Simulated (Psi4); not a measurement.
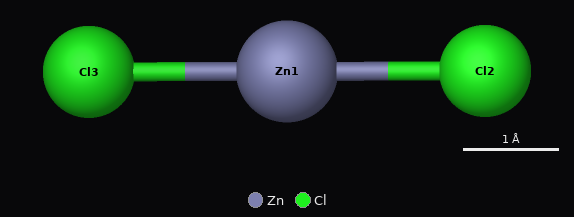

**Figure 1.** The structure as given in the input (ball-and-stick view, seen on its broad side; atoms are numbered from 1 in the order of the input). Sticks mark near contacts. Bond lengths as drawn: Cl–Zn 2.09 Å.

Run report: ZnCl$_{2}$ (charge +1), single-point calculation

The run: single-point calculation of ZnCl$_{2}$, charge +1, multiplicity 2. Method and program: PBE/def2-TZVP, UKS, dispersion D4 (Psi4 1.11).

The geometry was optimised with PBE/def2-TZVP.

**The input (calc.inp)**
```
memory 1600 mb

molecule system {
  1 2
  Zn    -0.004381    -0.002521     0.000022
  Cl    -1.048022     1.808692     0.009775
  Cl     1.039302    -1.813724    -0.009732
  symmetry c1
}

set {
  basis     def2-TZVP
  reference uks
}

energy_value, wavefunction = energy('pbe-d4', return_wfn=True)
```

Hardware: 1 thread of AMD EPYC (Zen 3), 16 GiB of memory available, shared host.

Launch command:
```bash
psi4 -i calc.inp -o calc.out -n 1
```

**Output**
```
Psi4 1.11 release

   => Loading Basis Set <=

    Name: DEF2-TZVP
    Role: ORBITAL
    Keyword: BASIS

   => PBE-D4(BJ,EEQ)ATM: Empirical Dispersion <=

        a1 =       0.385750
        a2 =       4.806885
       alp =      16.000000
        s6 =       1.000000
        s8 =       0.959481
        s9 =       1.000000
        ga =       3.000000
        gc =       2.000000
        wf =       6.000000

         ---------------------------------------------------------
                                   SCF
                              UKS Reference
                        1 Threads,   1525 MiB Core
         ---------------------------------------------------------

  ==> Geometry <==

    Molecular point group: c1
    Full point group: C1

    Geometry (in Angstrom), charge = 1, multiplicity = 2:

       Center              X                  Y                   Z               Mass
    ------------   -----------------  -----------------  -----------------  -----------------
         ZN          -0.000010810272    -0.000000246222     0.000003215347    63.929142010000
         CL          -0.000010810272    -0.000000246222     2.090403700723    34.968852682000
         CL           0.000030573328     0.000000696359    -2.090409578936    34.968852682000

  Running in c1 symmetry.

  Rotational constants: A = 1178257047.62995  B =      0.05516  C =      0.05516 [cm^-1]
  Rotational constants: A = 35323257646480.50781  B =   1653.65256  C =   1653.65256 [MHz]
  Nuclear repulsion =  294.788033118567000

  Charge       = 1
  Multiplicity = 2
  Electrons    = 63
  Nalpha       = 32
  Nbeta        = 31

  ==> Algorithm <==

  SCF Algorithm Type is DF.
  DIIS enabled.
  MOM disabled.
  Fractional occupation disabled.
  Guess Type is SAD.
  Energy threshold   = 1.00e-06
  Density threshold  = 1.00e-06
  Integral threshold = 1.00e-12

  ==> Primary Basis <==

  Basis Set: DEF2-TZVP
    Blend: DEF2-TZVP
    Number of shells: 42
    Number of basis functions: 122
    Number of Cartesian functions: 139
    Spherical Harmonics?: true
    Max angular momentum: 3

  ==> DFT Potential <==

   => LibXC <=

    Version 7.1.2

   => Composite Functional: PBE-D4BJEEQATM <=

    PBE GGA Exchange-Correlation Functional

    Deriv               =              1
    GGA                 =           TRUE
    Meta                =          FALSE

    Exchange Hybrid     =          FALSE
    MP2 Hybrid          =          FALSE

   => Exchange Functionals <=

    1.0000     XC_GGA_X_PBE

   => Correlation Functionals <=

    1.0000     XC_GGA_C_PBE

   => LibXC Density Thresholds  <==

    XC_GGA_C_PBE:  1.00E-12
    XC_GGA_X_PBE:  1.00E-15

   => Molecular Quadrature <=

    Radial Scheme          =       TREUTLER
    Pruning Scheme         =           NONE
    Nuclear Scheme         =       TREUTLER

    Blocking Scheme        =         OCTREE
    BS radius alpha        =              1
    Pruning alpha          =              1
    Radial Points          =             75
    Spherical Points       =            302
    Total Points           =          64548
    Total Blocks           =            592
    Max Points             =            256
    Max Functions          =            113
    Weights Tolerance      =       1.00E-15

   => Loading Basis Set <=

    Name: (DEF2-TZVP AUX)
    Role: JKFIT
    Keyword: DF_BASIS_SCF

  ==> Integral Setup <==

  DFHelper Memory: AOs need 0.060 GiB; user supplied 0.971 GiB.
  SCF_SUBTYPE=INCORE selected. In-core MEM_DF algorithm will be used.
  Using in-core AOs.

  ==> MemDFJK: Density-Fitted J/K Matrices <==

    J tasked:                   Yes
    K tasked:                    No
    wK tasked:                   No
    Memory [MiB]:               994
    Algorithm:                 Core
    Schwarz Cutoff:           1E-12
    Mask sparsity (%):       7.9414
    Fitting Condition:        1E-10

   => Auxiliary Basis Set <=

  Basis Set: (DEF2-TZVP AUX)
    Blend: DEF2-UNIVERSAL-JKFIT
    Number of shells: 134
    Number of basis functions: 520
    Number of Cartesian functions: 687
    Spherical Harmonics?: true
    Max angular momentum: 6

  Cached 100.0% of DFT collocation blocks in 0.146 [GiB].

  Minimum eigenvalue in the overlap matrix is 8.2812435962E-03.
  Reciprocal condition number of the overlap matrix is 2.1649603832E-03.
    Using symmetric orthogonalization.

  ==> Pre-Iterations <==

  SCF Guess: Superposition of Atomic Densities via on-the-fly atomic UHF (no occupation information).

   -------------------------
    Irrep   Nso     Nmo
   -------------------------
     A        122     122
   -------------------------
    Total     122     122
   -------------------------

  ==> Iterations <==

                           Total Energy        Delta E     RMS |[F,P]|

   @DF-UKS iter SAD: -2696.76974889652320   -2.69677e+03   0.00000e+00
   @DF-UKS iter   1: -2695.51911103812154    1.25064e+00   3.68629e-02 DIIS/ADIIS
   @DF-UKS iter   2: -2645.98518627955082    4.95339e+01   8.29046e-02 DIIS/ADIIS
   @DF-UKS iter   3: -2697.77519153250796   -5.17900e+01   2.41142e-02 DIIS/ADIIS
   @DF-UKS iter   4: -2698.84890257294865   -1.07371e+00   2.74312e-03 DIIS/ADIIS
   @DF-UKS iter   5: -2698.84167827780584    7.22430e-03   2.39577e-03 DIIS/ADIIS
   @DF-UKS iter   6: -2698.87270345984098   -3.10252e-02   1.21436e-03 DIIS/ADIIS
   @DF-UKS iter   7: -2698.82225801100140    5.04454e-02   2.13369e-03 DIIS/ADIIS
   @DF-UKS iter   8: -2698.89154030298550   -6.92823e-02   2.62629e-04 DIIS/ADIIS
   @DF-UKS iter   9: -2698.89126089346928    2.79410e-04   2.93518e-04 DIIS/ADIIS
   @DF-UKS iter  10: -2698.89172778061129   -4.66887e-04   2.25555e-04 DIIS/ADIIS
   @DF-UKS iter  11: -2698.89214664433939   -4.18864e-04   1.39363e-04 DIIS/ADIIS
   @DF-UKS iter  12: -2698.89234432068997   -1.97676e-04   6.46415e-05 DIIS
   @DF-UKS iter  13: -2698.89239951347963   -5.51928e-05   7.78406e-06 DIIS
   @DF-UKS iter  14: -2698.89240009494006   -5.81460e-07   2.73193e-06 DIIS
   @DF-UKS iter  15: -2698.89240015851101   -6.35710e-08   1.26221e-06 DIIS
   @DF-UKS iter  16: -2698.89240017890734   -2.03963e-08   2.50402e-08 DIIS
  Energy and wave function converged.

  ==> Post-Iterations <==

   Electrons on quadrature grid:
      Nalpha   =   31.9999991536 ; deviation = -8.464e-07
      Nbeta    =   30.9999998147 ; deviation = -1.853e-07
      Ntotal   =   62.9999989683 ; deviation = -1.032e-06

   @Spin Contamination Metric:   2.764028325E-03
   @S^2 Expected:                7.500000000E-01
   @S^2 Observed:                7.527640283E-01
   @S   Expected:                5.000000000E-01
   @S   Observed:                5.000000000E-01

    Orbital Energies [Eh]
    ---------------------

    Alpha Occupied:

       1A   -346.014270     2A   -100.932368     3A   -100.932366
       4A    -41.968455     5A    -37.036969     6A    -37.034607
       7A    -37.034464     8A     -9.443648     9A     -9.443644
      10A     -7.266610    11A     -7.266607    12A     -7.261546
      13A     -7.261529    14A     -7.255043    15A     -7.255041
      16A     -4.933368    17A     -3.368123    18A     -3.365405
      19A     -3.363871    20A     -1.011020    21A     -0.999707
      22A     -0.738444    23A     -0.732302    24A     -0.727311
      25A     -0.721528    26A     -0.721484    27A     -0.600507
      28A     -0.584127    29A     -0.566631    30A     -0.552666
      31A     -0.540752    32A     -0.526354

    Alpha Virtual:

      33A     -0.318469    34A     -0.251279    35A     -0.244531
      36A     -0.123880    37A     -0.119687    38A     -0.046633
      39A     -0.041948    40A     -0.032173    41A     -0.026698
      42A     -0.026645    43A     -0.017697    44A     -0.005067
      45A      0.031997    46A      0.106970    47A      0.119843
      48A      0.121249    49A      0.121826    50A      0.132177
      51A      0.153158    52A      0.167347    53A      0.178722
      54A      0.179586    55A      0.226397    56A      0.239616
      57A      0.254186    58A      0.362692    59A      0.384694
      60A      0.429203    61A      0.442295    62A      0.675195
      63A      0.765246    64A      0.857748    65A      0.864356
      66A      0.866911    67A      0.866918    68A      1.148762
      69A      1.383304    70A      1.383432    71A      1.418290
      72A      1.418537    73A      1.441612    74A      1.458111
      75A      1.525711    76A      1.533803    77A      1.590580
      78A      1.607236    79A      1.635688    80A      1.722937
      81A      1.723374    82A      1.725722    83A      1.731944
      84A      1.733947    85A      1.733972    86A      1.738592
      87A      1.742615    88A      1.742846    89A      1.752539
      90A      1.873139    91A      1.895651    92A      1.903871
      93A      1.918719    94A      1.919481    95A      1.922310
      96A      1.945175    97A      1.956344    98A      1.963783
      99A      1.982086   100A      2.480705   101A      2.614187
     102A      3.729492   103A      4.340568   104A      4.340601
     105A      4.465516   106A      4.469688   107A      5.068245
     108A      6.060840   109A      6.060841   110A      6.061330
     111A      6.061357   112A      6.071028   113A      6.074423
     114A      6.140213   115A     10.222058   116A     10.240617
     117A     10.249324   118A     10.267836   119A     10.321442
     120A     10.649625   121A     24.259696   122A     24.286661

    Beta Occupied:

       1A   -346.014300     2A   -100.929282     3A   -100.929281
       4A    -41.967271     5A    -37.035843     6A    -37.034299
       7A    -37.033313     8A     -9.440902     9A     -9.440899
      10A     -7.259678    11A     -7.259662    12A     -7.258521
      13A     -7.258518    14A     -7.253235    15A     -7.253233
      16A     -4.931444    17A     -3.365680    18A     -3.363216
      19A     -3.362957    20A     -0.994121    21A     -0.981510
      22A     -0.735786    23A     -0.727643    24A     -0.726385
      25A     -0.720685    26A     -0.720612    27A     -0.596382
      28A     -0.577182    29A     -0.534043    30A     -0.531984
      31A     -0.519299

    Beta Virtual:

      32A     -0.516901    33A     -0.315227    34A     -0.247522
      35A     -0.244691    36A     -0.119498    37A     -0.116515
      38A     -0.043513    39A     -0.041911    40A     -0.024904
      41A     -0.022840    42A     -0.022536    43A     -0.004729
      44A     -0.003526    45A      0.035824    46A      0.123103
      47A      0.123284    48A      0.135331    49A      0.143770
      50A      0.145354    51A      0.169996    52A      0.170141
      53A      0.198010    54A      0.199325    55A      0.231910
      56A      0.256971    57A      0.257030    58A      0.369215
      59A      0.388781    60A      0.443292    61A      0.444024
      62A      0.685349    63A      0.776638    64A      0.861267
      65A      0.864009    66A      0.865856    67A      0.865872
      68A      1.151916    69A      1.400803    70A      1.401778
      71A      1.435806    72A      1.436773    73A      1.459612
      74A      1.460334    75A      1.533793    76A      1.540908
      77A      1.609430    78A      1.609750    79A      1.640123
      80A      1.741698    81A      1.742829    82A      1.753311
      83A      1.754089    84A      1.761466    85A      1.762585
      86A      1.762722    87A      1.762750    88A      1.762921
      89A      1.763152    90A      1.900955    91A      1.902169
      92A      1.919760    93A      1.920937    94A      1.927734
      95A      1.929327    96A      1.958944    97A      1.959302
      98A      1.984524    99A      1.984624   100A      2.484857
     101A      2.619735   102A      3.730247   103A      4.340836
     104A      4.340868   105A      4.468553   106A      4.470035
     107A      5.069162   108A      6.061544   109A      6.061546
     110A      6.063588   111A      6.063598   112A      6.073715
     113A      6.075030   114A      6.141366   115A     10.239962
     116A     10.243942   117A     10.267161   118A     10.271141
     119A     10.325062   120A     10.654045   121A     24.265517
     122A     24.292514

    Final Occupation by Irrep:
              A
    DOCC [    31 ]
    SOCC [     1 ]
    NA   [    32 ]
    NB   [    31 ]

  @DF-UKS Final Energy: -2698.89240017890734

   => Energetics <=

    Nuclear Repulsion Energy =            294.7880331185670002
    One-Electron Energy =               -4324.0632796280642651
    Two-Electron Energy =                1457.0852998625439341
    DFT Exchange-Correlation Energy =    -126.7002773619589817
    Empirical Dispersion Energy =          -0.0021761699955873
    VV10 Nonlocal Energy =                  0.0000000000000000
    Total Energy =                      -2698.8924001789073372

  UHF NO Occupations:
  HONO-2 :   30  A 1.9997824
  HONO-1 :   31  A 1.9992732
  HONO-0 :   32  A 1.0000000
  LUNO+0 :   33  A 0.0007268
  LUNO+1 :   34  A 0.0002176
  LUNO+2 :   35  A 0.0002120
  LUNO+3 :   36  A 0.0000978

Computation Completed

Properties will be evaluated at   0.000000,   0.000000,   0.000000 [a0]

Properties computed using the SCF density matrix

 Multipole Moments:

 ------------------------------------------------------------------------------------
     Multipole            Electronic (a.u.)      Nuclear  (a.u.)        Total (a.u.)
 ------------------------------------------------------------------------------------

 L = 1.  Multiply by 2.5417464519 to convert [e a0] to [Debye]
 Dipole X            :         -0.0000356            0.0000220           -0.0000136
 Dipole Y            :         -0.0000012            0.0000005           -0.0000007
 Dipole Z            :          0.0001130           -0.0000066            0.0001064
 Magnitude           :                                                    0.0001073

 ------------------------------------------------------------------------------------

	total time  =         11 seconds =       0.18 minutes

    Psi4 run time: 0:00:11.82
```

**Summary**

- outcome: converged
- total energy: −2698.892400 hartree
- dispersion energy: −0.002176 hartree
- basis functions: 122
- ⟨S²⟩: 0.753
- wall time: 14 s
- peak memory: 0.44 GiB
